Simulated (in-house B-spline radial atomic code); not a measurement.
System: the U¹⁰⁺ ion, configuration [Xe] 4f14 5d10 6s2 6p2 (high spin). The calculation used an in-house B-spline radial code at this level: non-relativistic Hartree-Fock, spin-polarised, average of configuration, point nucleus, basis-set limit.

```
Z = 92
electrons = 82.0
configuration = [Xe] 4f14 5d10 6s2 6p2
hamiltonian = nr
method = hf
spin_polarised = True
```

Launched within a batch that task.json describes:
```bash
python run_scf.py task.json out
```

Wanted: the electron density ρ(r) on a logarithmic scale.

The density falls from 540000 electrons/bohr³ at the inner end (r = 0.00022 bohr) to 0.001 at r = 2.87 bohr, a common measure of the size of an atom or ion. At the nucleus d ln ρ/dr is −180 per bohr, near the cusp value −2Z = −184. The steps in the slope mark the shells; the radial density has its minima at 0.021, 0.084 and 0.22 bohr.

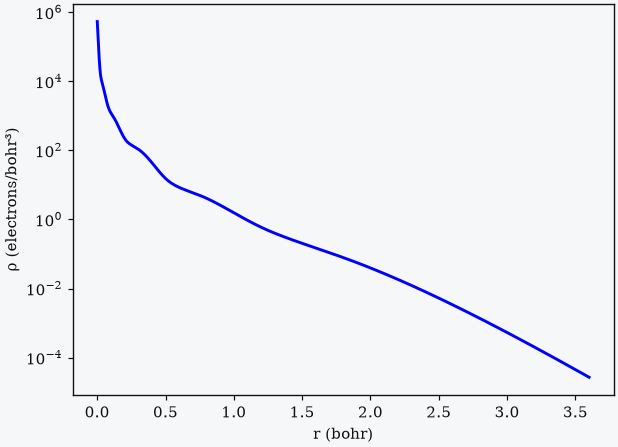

Cost: the calculation behind this took 0.39 s (wall time) on one thread (processor not recorded).
